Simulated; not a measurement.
# Simulated STM of V monolayer on Au(111), started antiferromagnetic

Aim: Tersoff-Hamann images and vacuum spectra of V monolayer on Au(111), started antiferromagnetic.

Program: an electronic-structure code. Level of theory: plane-wave DFT, PBE, built-in PAW, in the first sound run; inputs show where later runs differ. Results are calculated unless marked as measured.

## 1. Starting point

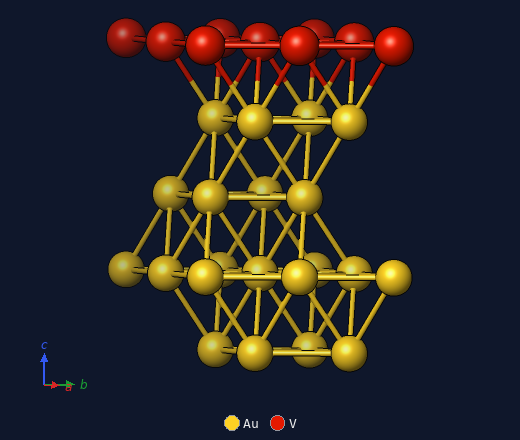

Start, viewed from the side, with the c axis up; gold yellow, vanadium red. 1×2×1 cells are drawn. Some periodic images of atoms are drawn too.

The cell holds 10 atoms: 8 Au and 2 V. Cell: a = 5.770 Å, b = 2.885 Å, c = 26.422 Å, α = 90.0°, β = 90.0°, γ = 60.0°. Vacuum lies along c.

## 2. Relaxation

The structure is relaxed first, because levels and dipoles at a surface follow the positions of the outer atoms.

File input.yaml:

```yaml
crystal:
  lattice:
    - [5.7699913345, 0.0, 0.0]
    - [1.4424978336, 2.4984795376, 0.0]
    - [0.0, 0.0, 26.4223563932]
  atoms:
    - { symbol: Au, position: [0.33333333, 0.66666667, 0.3216972731] }
    - { symbol: Au, position: [0.83333333, 0.66666667, 0.3216972731] }
    - { symbol: Au, position: [0.0, 0.0, 0.4108486365] }
    - { symbol: Au, position: [0.5, 0.0, 0.4108486365] }
    - { symbol: Au, position: [0.16666667, 0.33333333, 0.5] }
    - { symbol: Au, position: [0.66666667, 0.33333333, 0.5] }
    - { symbol: Au, position: [0.33333333, 0.66666667, 0.5891513635] }
    - { symbol: Au, position: [0.83333333, 0.66666667, 0.5891513635] }
    - { symbol: V, position: [0.0, 0.0, 0.6783027269], spin: 3.0 }
    - { symbol: V, position: [0.5, 0.0, 0.6783027269], spin: -3.0 }
magnetization:
  spin_polarized: true
kpoints:
  mp_grid: { grid: [6, 11, 1] }
hamiltonian:
  xc: pbe
scf:
  occupations: { method: fermi_dirac, width: 0.1 }
  convergence: { dr2_threshold: 1.0e-08 }
efield:
  axis: 3
  dipole_correction: true
  ramp_position: 0.97
  ramp_width: 0.06
relax:
  f_tol: 0.015
  max_steps: 90
  constraints: [{ sites: [0, 1, 2, 3] }]
output:
  write_potential: true
  write_density: true
  volumetric_format: npy
```

Command:

```console
$ dft run input.yaml --threads 8 --pin off --max-ram 12288MiB --backend cpu --events-out ev --progress --plain --runs-dir out
```

Numbers of over 12 decimals in the logs are rounded to 6 here.

Log:

```text
Warning: crystal.symmetry: narrowed to the stabiliser of the k-point mesh — unitary ops 2 → 1; excluded 1 operation that carries a point of the 6×11×1 mesh (shift [0, 0, 0]) off the mesh (the run samples exactly the mesh kpoints.mp_grid names, as under crystal.symmetry.detect: false, and its converged state has the mesh's symmetry, not the crystal's; ε∞, the Born charges and the force constants of a linear response (`dielectric:` by the response, `phonons.method: dfpt`) are averaged over those of the crystal's operations that the state keeps within a tolerance, where `mesh_tensors`, `unaveraged_element` or `gamma_mean_max_change_ev_ang2` stands beside them; [rest of the remark cut]
Engine: dft, aarch64-unknown-linux-gnu
Pseudopotentials: kind: paw
Pseudopotential: Au, paw, valence charge 19, recommended cutoff 420 eV (normal), Au.paw
Pseudopotential: V, paw, valence charge 13, recommended cutoff 420 eV (normal), V.paw
Functional definition: PBE
  parameter kappa = 0.804
  parameter beta = 0.066725
  exchange = pbe_x(kappa = kappa, mu = beta*pi^2/3)
  correlation = pbe_c(beta = beta)
Crystal: 10 atoms, lattice volume = 380.910 Å³
Basis set: ecut = 420 eV, 7461 PW (Γ), exchange–correlation on 80×40×360 points (8 copies of the dense FFT grid, shifted against one another)
Bands: 111, of which v1, the nominal top of the filled ones, is band 89 counted from 1 (88 counted from 0)
Symmetry: 1 space group operations
k-points: 34 of 66 (time reversal used)
Non-local potential: Au, projectors of the file, l = 0: 3, l = 1: 2, l = 2: 2, l = 3: 1
Non-local potential: V, projectors of the file, l = 0: 3, l = 1: 2, l = 2: 3, l = 3: 1
PAW form: soft (Blöchl's): semilocal exchange-correlation on the pseudo side does not see the compensation charge
PAW one-centre angular grid: Au, 590 points (default); XC on 64 Gauss nodes
PAW one-centre angular grid: V, 590 points (default); XC on 64 Gauss nodes
Initial density: superposition of atomic densities (neutral atoms: chi_scale 0, normalization atom)
Starting moments: Σ|m| = 6 μB on 2 of 10 sites
Initial wavefunctions: pseudopotential atomic-orbital guess
Functional: x = pbe(κ = 0.804, μ = 0.219515), c = pbe(β = 0.066725)
SCF iter   1: F=—  HF=-111019.152439 eV  |F-HF|=—  |Δ(HF+E_count)|=         —  Δρ=3.19e-2 (↑3.19e-2 ↓3.19e-2)  dr2=1.18e2  dr2_m=1.87e-1  M=-0.000 μB ∫|m|=5.640 μB  β_m=0.30  ethr=3.10e-3  p=-0.000 e·Å  D=-3.76e-7 V/Å  ΔV_dip=0.00 eV  dr2_dipole=4.44e1  V_vac-E_F(+/−)=4.92/4.92 eV  ⟨swp⟩=6.2  Hψ=29450  notcnv=0  defer=281
Mixer restart at iter 1: flushing history
efield: sawtooth ramp at fractional position 0.9700 (set: `efield.ramp_position`, or a place that a band, a saddle search or an elastic batch's reference lends), width 0.0600; the density the first Hamiltonian is built on has a dipole p = -0.000 e·Å; the dipole correction subtracts the counter field D = -3.76e-7 V/Å, which shifts the + side's vacuum level by +0.00 eV against the − side's; the planar-averaged density in the ramp window peaks in size at 1.6e-5 e/Å³
preconditioner: auto → LDOS  [metal: Δε(μ)=0.020 eV  Ē_g=7.224 eV  σ=0.100 eV  W_gap=0.05  n_scr=72 (ndim 8)  ℏωp=18.8 eV  f_vac=0.509  D(μ)=7.84/eV (n_scr^D=42)]
spin=Collinear: LDOS preconditioning applied to the charge; magnetization (m = ρ↑ − ρ↓) channel mixes plain (no charge-response kernel on spin).
SCF iter   2: F=—  HF=-111016.391200 eV  |F-HF|=—  |Δ(HF+E_count)|=    2.76e0  Δρ=1.89e-2 (↑1.89e-2 ↓1.89e-2)  dr2=4.79e1  dr2_m=9.48e-2  M=-0.000 μB ∫|m|=5.640 μB  β_m=0.48  ethr=3.10e-3  p=0.000 e·Å  D=2.25e-4 V/Å  ΔV_dip=-0.01 eV  dr2_dipole=1.76e1  V_vac-E_F(+/−)=5.00/5.00 eV  ⟨swp⟩=2.0  Hψ=12516  notcnv=0  defer=518
density mixer auto → msr1: a metal under ldos (density of states about μ 1.20 of a free-electron gas's, 72 screened modes)
SCF iter   3: F=—  HF=-111015.662179 eV  |F-HF|=—  |Δ(HF+E_count)|=   7.29e-1  Δρ=5.52e-3 (↑5.52e-3 ↓5.52e-3)  dr2=1.65e0  dr2_m=4.42e-2  M=0.000 μB ∫|m|=5.497 μB  β_m=0.54  ethr=3.10e-3  p=-0.004 e·Å  D=-1.80e-3 V/Å  ΔV_dip=0.05 eV  dr2_dipole=3.07e-1  V_vac-E_F(+/−)=4.95/4.91 eV  ⟨swp⟩=2.2  Hψ=11738  notcnv=0  defer=518
SCF iter   4: F=—  HF=-111015.810837 eV  |F-HF|=—  |Δ(HF+E_count)|=   1.49e-1  Δρ=2.73e-3 (↑2.73e-3 ↓2.73e-3)  dr2=8.07e-2  dr2_m=1.85e-2  M=0.000 μB ∫|m|=5.355 μB  β_m=0.68  ethr=9.25e-4  p=0.013 e·Å  D=6.00e-3 V/Å  ΔV_dip=-0.16 eV  dr2_dipole=4.71e-2  V_vac-E_F(+/−)=4.88/5.04 eV  ⟨swp⟩=2.3  Hψ=9534  notcnv=0  defer=512
SCF iter   5: F=—  HF=-111015.850750 eV  |F-HF|=—  |Δ(HF+E_count)|=         —  Δρ=2.92e-3 (↑2.92e-3 ↓2.92e-3)  dr2=2.60e-2  dr2_m=2.56e-2  M=-0.000 μB ∫|m|=5.111 μB  β_m=0.68  ethr=4.54e-5  p=0.022 e·Å  D=1.03e-2 V/Å  ΔV_dip=-0.27 eV  dr2_dipole=7.66e-3  V_vac-E_F(+/−)=4.80/5.07 eV  ⟨swp⟩=2.0  Hψ=11988  notcnv=0  defer=506
SCF iter   6: F=—  HF=-111015.846398 eV  |F-HF|=—  |Δ(HF+E_count)|=   4.35e-3  Δρ=7.09e-4 (↑7.09e-4 ↓7.09e-4)  dr2=1.08e-2  dr2_m=1.40e-4  M=-0.000 μB ∫|m|=5.143 μB  β_m=0.63  ethr=1.46e-5  p=0.028 e·Å  D=1.35e-2 V/Å  ΔV_dip=-0.36 eV  dr2_dipole=1.79e-3  V_vac-E_F(+/−)=4.76/5.12 eV  ⟨swp⟩=2.0  Hψ=13260  notcnv=0  defer=506
SCF iter   7: F=—  HF=-111015.844630 eV  |F-HF|=—  |Δ(HF+E_count)|=   1.77e-3  Δρ=2.57e-4 (↑2.56e-4 ↓2.57e-4)  dr2=1.50e-3  dr2_m=1.69e-4  M=0.000 μB ∫|m|=5.109 μB  β_m=0.69  ethr=6.07e-6  p=0.030 e·Å  D=1.42e-2 V/Å  ΔV_dip=-0.38 eV  dr2_dipole=6.89e-4  V_vac-E_F(+/−)=4.75/5.13 eV  ⟨swp⟩=2.0  Hψ=10992  notcnv=0  defer=506
SCF iter   8: F=—  HF=-111015.844947 eV  |F-HF|=—  |Δ(HF+E_count)|=   3.17e-4  Δρ=1.05e-4 (↑1.05e-4 ↓1.05e-4)  dr2=1.34e-4  dr2_m=1.22e-5  M=0.000 μB ∫|m|=5.101 μB  β_m=0.63  ethr=8.44e-7  p=0.030 e·Å  D=1.40e-2 V/Å  ΔV_dip=-0.37 eV  dr2_dipole=1.32e-7  V_vac-E_F(+/−)=4.76/5.13 eV  ⟨swp⟩=2.1  Hψ=11000  notcnv=0  defer=506
SCF iter   9: F=—  HF=-111015.844970 eV  |F-HF|=—  |Δ(HF+E_count)|=   2.31e-5  Δρ=6.74e-5 (↑6.74e-5 ↓6.74e-5)  dr2=3.52e-5  dr2_m=1.38e-5  M=0.000 μB ∫|m|=5.094 μB  β_m=0.62  ethr=7.51e-8  p=0.029 e·Å  D=1.39e-2 V/Å  ΔV_dip=-0.37 eV  dr2_dipole=4.90e-6  V_vac-E_F(+/−)=4.76/5.13 eV  ⟨swp⟩=2.3  Hψ=12430  notcnv=0  defer=506
SCF iter  10: F=—  HF=-111015.844977 eV  |F-HF|=—  |Δ(HF+E_count)|=   6.25e-6  Δρ=3.43e-5 (↑3.43e-5 ↓3.43e-5)  dr2=5.65e-6  dr2_m=3.49e-6  M=0.000 μB ∫|m|=5.091 μB  β_m=0.64  ethr=1.98e-8  p=0.029 e·Å  D=1.39e-2 V/Å  ΔV_dip=-0.37 eV  dr2_dipole=4.69e-7  V_vac-E_F(+/−)=4.76/5.13 eV  ⟨swp⟩=2.2  Hψ=10742  notcnv=0  defer=506
[...]
density mixer auto → msr1: a metal under ldos (density of states about μ 1.16 of a free-electron gas's, 72 screened modes)
SCF iter   3: F=—  HF=-111016.033130 eV  |F-HF|=—  |Δ(HF+E_count)|=   5.24e-4  Δρ=1.57e-4 (↑1.57e-4 ↓1.57e-4)  dr2=5.75e-5  dr2_m=8.13e-5  M=-0.000 μB ∫|m|=4.819 μB  β_m=0.59  ethr=4.72e-7  p=0.030 e·Å  D=1.40e-2 V/Å  ΔV_dip=-0.37 eV  dr2_dipole=2.30e-5  V_vac-E_F(+/−)=4.78/5.15 eV  ⟨swp⟩=2.0  Hψ=11286  notcnv=0  defer=408
SCF iter   4: F=—  HF=-111016.033171 eV  |F-HF|=—  |Δ(HF+E_count)|=   4.15e-5  Δρ=3.90e-5 (↑3.90e-5 ↓3.90e-5)  dr2=3.61e-5  dr2_m=4.55e-6  M=-0.000 μB ∫|m|=4.818 μB  β_m=0.65  ethr=3.23e-8  p=0.030 e·Å  D=1.41e-2 V/Å  ΔV_dip=-0.37 eV  dr2_dipole=2.06e-5  V_vac-E_F(+/−)=4.77/5.15 eV  ⟨swp⟩=2.0  Hψ=13054  notcnv=0  defer=408
SCF iter   5: F=—  HF=-111016.033176 eV  |F-HF|=—  |Δ(HF+E_count)|=   4.86e-6  Δρ=2.04e-5 (↑2.04e-5 ↓2.04e-5)  dr2=4.67e-6  dr2_m=8.83e-7  M=-0.000 μB ∫|m|=4.819 μB  β_m=0.56  ethr=2.03e-8  p=0.030 e·Å  D=1.42e-2 V/Å  ΔV_dip=-0.37 eV  dr2_dipole=8.23e-7  V_vac-E_F(+/−)=4.77/5.15 eV  ⟨swp⟩=2.0  Hψ=8006  notcnv=0  defer=408
SCF iter   6: F=—  HF=-111016.033175 eV  |F-HF|=—  |Δ(HF+E_count)|=   7.32e-7  Δρ=3.89e-6 (↑3.89e-6 ↓3.89e-6)  dr2=1.66e-7  dr2_m=2.56e-8  M=-0.000 μB ∫|m|=4.819 μB  β_m=0.64  ethr=2.62e-9  p=0.030 e·Å  D=1.42e-2 V/Å  ΔV_dip=-0.38 eV  dr2_dipole=4.38e-9  V_vac-E_F(+/−)=4.77/5.15 eV  ⟨swp⟩=2.6  Hψ=11662  notcnv=0  defer=408
SCF iter   7: F=—  HF=-111016.033175 eV  |F-HF|=—  |Δ(HF+E_count)|=   2.01e-7  Δρ=2.69e-6 (↑2.69e-6 ↓2.69e-6)  dr2=3.66e-8  dr2_m=2.02e-8  M=-0.000 μB ∫|m|=4.819 μB  β_m=0.82  ethr=9.34e-11  p=0.030 e·Å  D=1.42e-2 V/Å  ΔV_dip=-0.38 eV  dr2_dipole=2.07e-11  V_vac-E_F(+/−)=4.77/5.15 eV  ⟨swp⟩=2.6  Hψ=13120  notcnv=0  defer=408
SCF iter   8: F=—  HF=-111016.033176 eV  |F-HF|=—  |Δ(HF+E_count)|=   1.05e-7  Δρ=1.38e-6 (↑1.38e-6 ↓1.38e-6)  dr2=5.41e-8  dr2_m=2.71e-9  M=-0.000 μB ∫|m|=4.818 μB  β_m=0.73  ethr=2.05e-11  p=0.030 e·Å  D=1.42e-2 V/Å  ΔV_dip=-0.38 eV  dr2_dipole=1.01e-9  V_vac-E_F(+/−)=4.77/5.15 eV  ⟨swp⟩=3.0  Hψ=13742  notcnv=0  defer=408
SCF iter   9: F=—  HF=-111016.033176 eV  |F-HF|=—  |Δ(HF+E_count)|=   6.53e-9  Δρ=6.23e-7 (↑6.23e-7 ↓6.23e-7)  dr2=9.60e-9  dr2_m=9.15e-10  M=-0.000 μB ∫|m|=4.818 μB  β_m=0.74  ethr=2.05e-11  p=0.030 e·Å  D=1.42e-2 V/Å  ΔV_dip=-0.38 eV  dr2_dipole=4.75e-9  V_vac-E_F(+/−)=4.77/5.15 eV  ⟨swp⟩=2.3  Hψ=11554  notcnv=0  defer=408
SCF iter  10: F=—  HF=-111016.033176 eV  |F-HF|=—  |Δ(HF+E_count)|=   2.74e-9  Δρ=6.43e-7 (↑6.43e-7 ↓6.43e-7)  dr2=3.48e-8  dr2_m=5.03e-10  M=-0.000 μB ∫|m|=4.818 μB  β_m=0.77  ethr=5.40e-12  p=0.030 e·Å  D=1.42e-2 V/Å  ΔV_dip=-0.38 eV  dr2_dipole=1.52e-8  V_vac-E_F(+/−)=4.77/5.15 eV  ⟨swp⟩=2.1  Hψ=11100  notcnv=0  defer=408
SCF iter  11: F=-111016.033176 eV  HF=-111016.033176 eV  |F-HF|=2.49e-9  |Δ(HF+E_count)|=  2.18e-10  Δρ=2.84e-7 (↑2.83e-7 ↓2.84e-7)  dr2=2.07e-9  dr2_m=1.60e-10  M=-0.000 μB ∫|m|=4.818 μB  ethr=5.40e-12  p=0.030 e·Å  D=1.42e-2 V/Å  ΔV_dip=-0.38 eV  dr2_dipole=9.45e-10  V_vac-E_F(+/−)=4.77/5.15 eV  ⟨swp⟩=7.0  Hψ=42717  notcnv=0
SCF 4 converged in 11 iterations: F = -111016.033176 eV  dr2 = 2.07e-9
relax step   4: F+E_penalty+E_count = -111016.03317558 eV  Δ(F+E_penalty+E_count) = -5.132e-4 eV  max|allowed force component| = 1.492e-3 eV/Å  Δτ_max = 0.0138 Å  (11 SCF iters, accepted)
NSCF: frozen V_eff on 34 k-points
the band table was solved once a step of the walk had ended and its energy, with any forces and stress, was formed, with the checks that follow a solve (38585 applications of the Hamiltonian). They found nothing against the state; the energy, forces and stress were not computed again (output.eigenvalues in the input reference)
WARN: The output density's exchange-correlation potential varies sharply where the density is thin. Do not read a vacuum level from v_tot or v_xc, or from such a field of the output density. On a cell that repeats whose density bears no net charge and no dipole along the vacuum's axis use v_es (v_loc + v_h of the components); under efield.dipole_correction with no amplitude use v_es + v_field, which holds any externa [...]
SCF converged after 11 iterations
Magnetization: -0.0000 μB (89.0000 up, 89.0000 down)
Absolute magnetization: 4.8293 μB (∫|ρ↑−ρ↓|, with the PAW one-centre terms)
Spin contamination: 1.9009 ħ² per cell (⟨S²⟩ above its minimum at these occupations)
Per-site moments (μB) at R_I (Å): [(-0.00269716, 1.190061), (0.00269716, 1.190061), (-0.00304452, 1.190061), (0.00304452, 1.190061), (0.00568076, 1.190061), (-0.00568076, 1.190061), (-0.00704266, 1.140086), (0.00704266, 1.140086), (2.001871, 1.140086), (-2.001871, 1.140086)]
Free energy (F): -111016.033176 eV
Harris-Foulkes:  -111016.033176 eV  (|F-HF|=2.49e-9)
Internal energy: -111015.791300 eV  (E = F + TS)
E sigma→0 (E₀):  -111015.912238 eV
Entropy (-TS):   -0.241876 eV (-24.188 meV/atom)
Fermi energy:    5.848385 eV
Dipole field:    D = 0.014216 V/Å  (p = 0.029924 e·Å, saw-weighted, corrected)
Work function:   Φ+ = 4.7719 eV   Φ− = 5.1475 eV
Levels:          The Fermi level and band energies are counted from a zero that moves with the ramp; work functions are not
--- Per-component energies (eV) ---
  E_band       = -4457.369586
  E_kinetic    = 5499.562113
  E_local      = -298100.309232  (includes V_loc(G=0)·N_el)
  E_nonlocal   = 508.000946
  E_hartree    = 146725.237130
  E_xc         = -2078.452494
  E_vxc        = -2523.571560  (∫ρ·V_xc dr)
  E_paw        = -79881.833620  (= ΣΔE_a)
  E_vpaw       = -3292.097985  (= ΣTr[D̂ρ^β])
  E_aug_tail   = 0.012112  (compensation charges beyond the density's cutoff)
  E_efield     = 0.000213  (sawtooth field / dipole correction)
  E_vefield    = 0.552044  (∫n·V_field dr)
  E_ewald      = 116311.991534
  E_smearing   = -0.241876  (= −TS)
  E_closure    = -0.000000  (closes the sum)
  Σ components = -111016.033176   (vs F -111016.033176, Δ=0.00e0)
--- Forces (eV/Å), atoms counted from 1 ---
  atom   1  Au    -0.00134575     0.00295887    -0.49334318
  atom   2  Au    -0.00134575     0.00295887    -0.49334318
  atom   3  Au     0.00214782    -0.00514379     0.49281684
  atom   4  Au     0.00214782    -0.00514379     0.49281684
  atom   5  Au    -0.00023425     0.00010814     0.00012793
  atom   6  Au    -0.00023425     0.00010814     0.00012794
  atom   7  Au    -0.00047698     0.00149220     0.00095289
  atom   8  Au    -0.00047701     0.00149222     0.00095288
  atom   9  V     -0.00009041     0.00058532    -0.00054964
  atom  10  V     -0.00009044     0.00058533    -0.00054963
  max |Σ_I F_I| component: 9.68e-6 eV/Å
--- Band table (eV; the first three rows and the last of 68) ---
  k-point 0 ↑: bands = [... 85 lower, 4.5174, 4.8931, 5.3218, 5.7237, 5.8860, 6.0962, 6.3706, 6.5162, ... 18 higher]
  k-point 1 ↑: bands = [... 85 lower, 4.7519, 5.0241, 5.4911, 5.7595, 5.9715, 6.0681, 6.2306, 6.5844, ... 18 higher]
  k-point 2 ↑: bands = [... 85 lower, 5.1051, 5.1637, 5.4934, 5.6158, 5.8088, 6.0581, 6.3951, 6.7385, ... 18 higher]
  k-point 33 ↓: bands = [... 85 lower, 5.6517, 5.7501, 5.9325, 6.1788, 6.3136, 6.6777, 7.1521, 7.5257, ... 18 higher]
--- Relaxed structure (4 steps of the walk, 4 accepted, 0 SCFs on fresh bases) ---
  F+E_penalty+E_count = -111016.03317558 eV   max|allowed force component| = 1.492e-3 eV/Å
  atoms:
    - { symbol: Au, position: [0.33333333, 0.666667, 0.3216972731] }
    - { symbol: Au, position: [0.83333333, 0.666667, 0.3216972731] }
    - { symbol: Au, position: [0.0, 0.0, 0.4108486365] }
    - { symbol: Au, position: [0.5, 0.0, 0.4108486365] }
    - { symbol: Au, position: [0.165609, 0.335566, 0.504473] }
    - { symbol: Au, position: [0.665609, 0.335566, 0.504473] }
    - { symbol: Au, position: [0.330312, 0.673010, 0.599210] }
    - { symbol: Au, position: [0.830312, 0.673010, 0.599210] }
    - { symbol: V, position: [-0.00168854, 0.00497878, 0.682873] }
    - { symbol: V, position: [0.498311, 0.00497878, 0.682873] }
```

Wall time 4 min (8 threads of Arm Neoverse V2, shared host); peak memory 3.1 GiB; 32 min of CPU time.

Step by step:

| step | energy less that of the first step (eV) | largest force component (eV/Å) |
| --- | --- | --- |
| 1 | 0.0000 | 0.9856 |
| 2 | -0.1319 | 0.4546 |
| 3 | -0.1877 | 0.0462 |
| 4 | -0.1882 | 0.0015 |

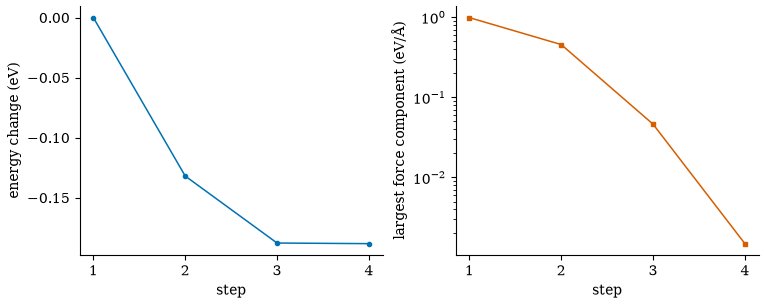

Energy and largest force along the relaxation.

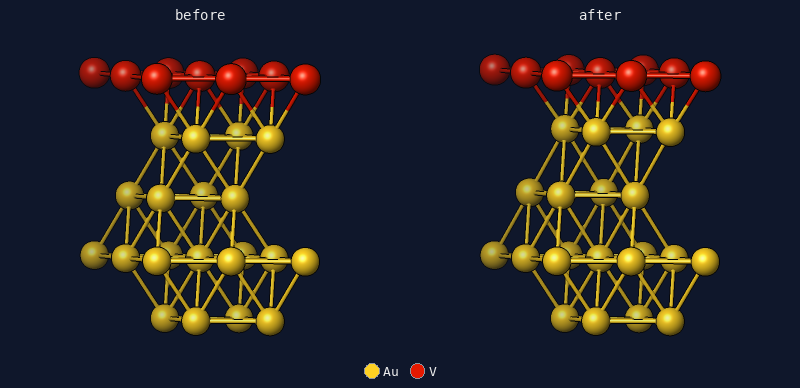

The structure before and after the relaxation, drawn at the same scale.

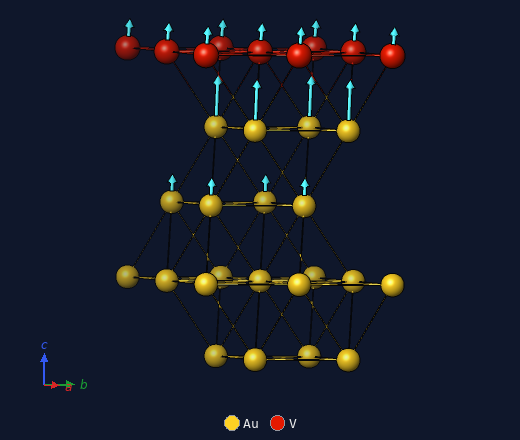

Displacements in the relaxation, exaggerated; the longest in the cell stands for 0.27 Å. 1×2×1 cells are drawn. Some periodic images of atoms are drawn too.

The atoms that moved most (Å):

| atom | dx | dy | dz | length |
| --- | --- | --- | --- | --- |
| Au8 | -0.008 | 0.016 | 0.266 | 0.266 |
| Au7 | -0.008 | 0.016 | 0.266 | 0.266 |
| V9 | -0.003 | 0.012 | 0.121 | 0.121 |
| V10 | -0.003 | 0.012 | 0.121 | 0.121 |
| Au6 | -0.003 | 0.006 | 0.118 | 0.118 |
| Au5 | -0.003 | 0.006 | 0.118 | 0.118 |

This step gave:

```yaml
energy_at_zero_smearing: -111015.9122 eV
work_function_upper_face: 4.772 eV
work_function_lower_face: 5.147 eV
dipole_along_the_normal: 0.02992 e·Å
step_between_the_vacuum_levels: -0.3756 eV
```

Site moment by atom:

| atom | site moment (μB) |
| --- | --- |
| Au1 | 0.00 |
| Au2 | 0.00 |
| Au3 | 0.00 |
| Au4 | 0.00 |
| Au5 | 0.01 |
| Au6 | -0.01 |
| Au7 | -0.01 |
| Au8 | 0.01 |
| V9 | 2.00 |
| V10 | -2.00 |

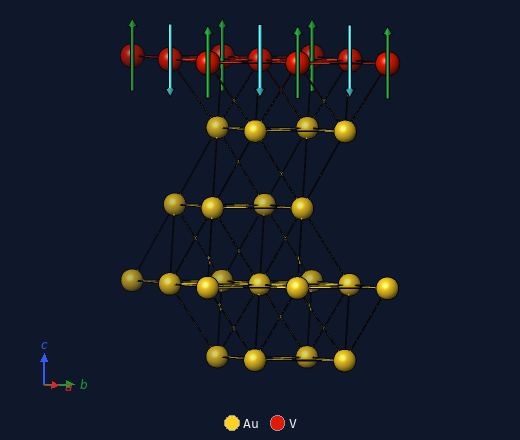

Site moment as arrows, the longest 2.00 μB. Up and down stand for the sign. Arrows give size and sign along the axis of quantisation, drawn up and down the page. The two directions have two colours. 1×2×1 cells are drawn. Some periodic images of atoms are drawn too.

The relaxation took 4 steps and lowered the energy by 0.19 eV; the largest force on the free atoms ends at 0.0015 eV/Å.

The work function of the upper face is 4.77 eV.

(Continued in part 2 of 4.)

[Logs are printed without paths, hosts, clocks, repeated set-up lines and the standing remarks that a program may print on its own settings, such as how far it seeks lower states.]

[Hosts, paths, dates, database ids (printed as entryN), source tags and the programs' standing remarks are cut or masked in the printed files.]
